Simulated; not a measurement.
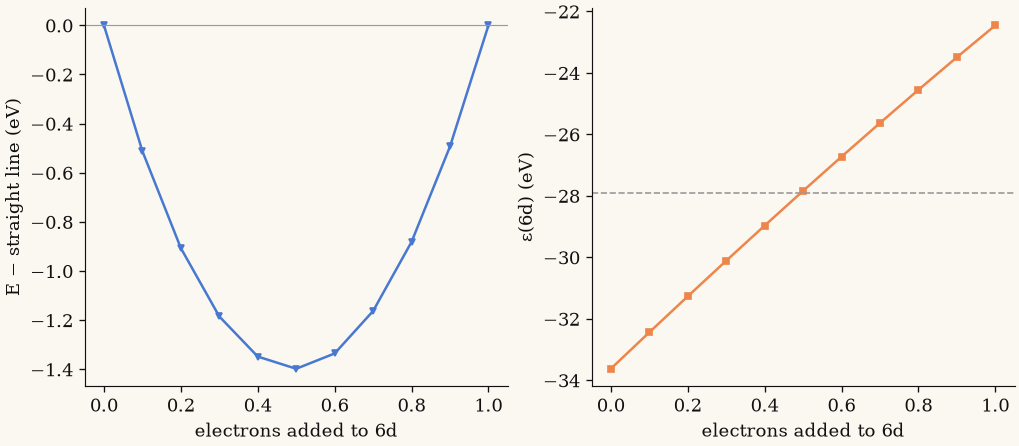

The calculation used the in-house radial solver at this level: scalar-relativistic Kohn-Sham, r2SCAN, spin-unpolarised, spherical densities, finite nucleus. The occupation of the 6d shell is varied from Mc⁺ ([Rn] 5f14 6d9 7s2 7p3) to Mc ([Rn] 5f14 6d10 7s2 7p3), with spherical fractional occupations. The plot shows the total energy less the straight line between the end points, and the eigenvalue of 6d (the dashed line is minus the energy to take the whole electron out).

Q: Describe the curve.

A: The curve is convex (below the straight line), with the largest deviation among the points computed, −1.40 eV, at 0.5. The end points differ by 27.9 eV, the energy to take the electron out. The eigenvalue, which is the slope of the energy (Janak's theorem), moves from −33.6 eV at 0 to −22.5 eV at 1; for a straight line it would stay constant, and a parabola would sag by an eighth of this change, scaled to a whole electron, 1.40 eV. Convexity is the mark of the delocalisation error, which puts fractional charges too low; for p, d and f shells the spherical spreading of the fraction adds to it. The shell lies under occupied ones, so the straight line is a guide here rather than an exact condition.

Time and hardware: 11 timed runs behind this needed 0.17 s of wall time each, on one thread (processor not recorded).
